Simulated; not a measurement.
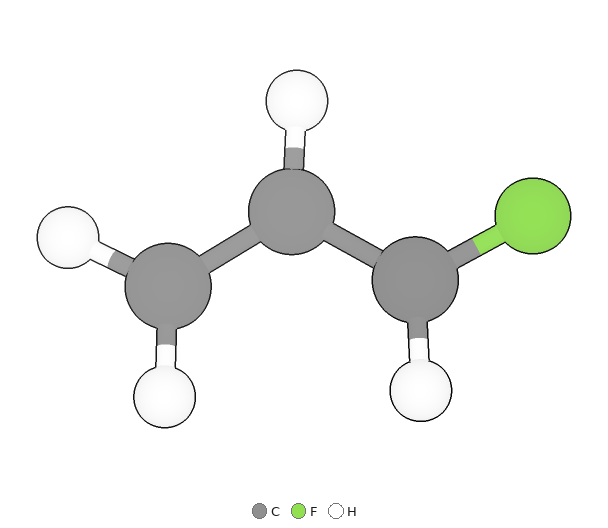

Charge +1, singlet. The geometry was computed by an optimisation with PBE-D4/def2-SVP. No frequency run is at hand to confirm it as a minimum. Properties computed with RKS PBE-D4/def2-SVP.

What does the calculation give?

The species is C₃H₄F⁺.
- dispersion correction: −8.6 kJ/mol

Timing: the run behind this (8 atoms in its input) took 15 s (wall time) on 2 threads of Arm Neoverse N1. The host was shared, and the program was a development build.
